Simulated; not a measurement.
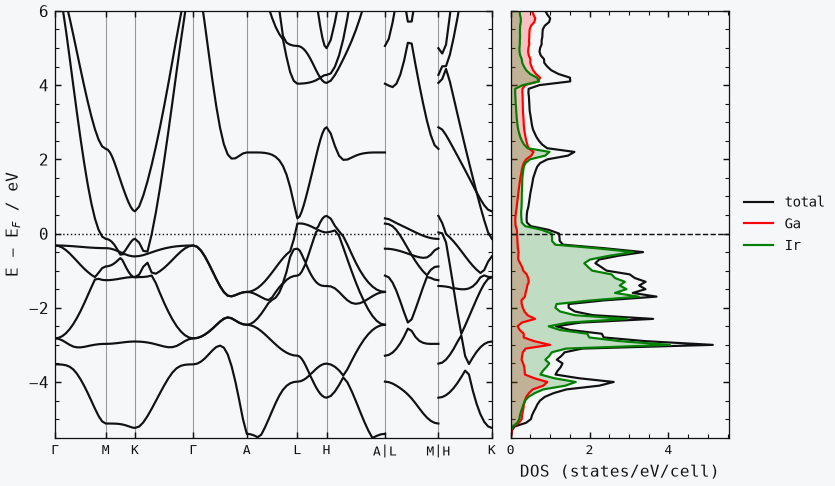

Band structure and density of states. Energies are counted from the Fermi level. The partial curves are projected on Löwdin-orthogonalised atomic shells.

Q: What lattice type does the k path imply?

A: A hexagonal (primitive) lattice: the path Γ–M–K–Γ–A–L–H–A|L–M|H–K runs through the special points of its Brillouin zone.

The material is GaIr, space group P-6m2, 2 atoms in the cell.

Computed with an electronic-structure code: DFT PBE, scalar-relativistic, plane waves, PAW, no spin polarisation, 18×18×18 k mesh, 420 eV cutoff, Gaussian smearing of 0.1 eV.

Q: Does this material conduct, going by its bands?

A: A metal: bands cross the Fermi level along this path.

Q: What is the density of states at the Fermi level?

A: The density of states at the Fermi level isn't well fixed here: it changes fast, and within 0.3 eV it runs from 0.41 to 1.3 per eV and cell.

Q: Where is the tallest peak in the window, and which states make it?

A: The tallest peak in the window is at −3.0 eV; by projected weight it is Ir (80 %) and Ga (20 %).

The structure is an invented one, so it need not be a known or stable phase. Spin-orbit coupling is left out, which matters for Ir.

The PBE single point behind this (2 atoms in its input) needed 72 s of wall time on one thread of Arm Neoverse V1, with a peak memory of 0.54 GiB. The command was `dft run input.yaml --threads 1 --pin off --max-ram 2560MiB --backend cpu --events-out ev --progress --plain --runs-dir out`. The host was shared, and the program was a development build.
